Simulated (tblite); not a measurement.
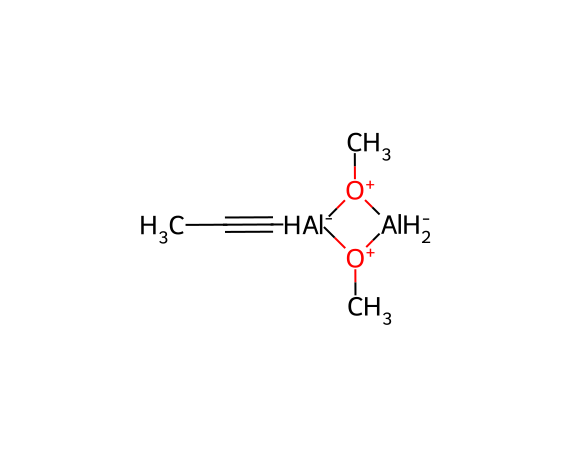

Simulated data, not a measurement (program: tblite).

**Transcribe the drawing into SMILES.**

CC#[C][AlH-]1[O+](C)[AlH2-][O+]1C

**What is the molecular formula?**

C5H12Al2O2.

Timing: the GFN2-xTB harmonic vibrations run behind this (21 atoms in its input) needed 1.9 s on one thread of Arm Neoverse N1, with a peak memory of 0.18 GiB. The host was shared with other jobs.
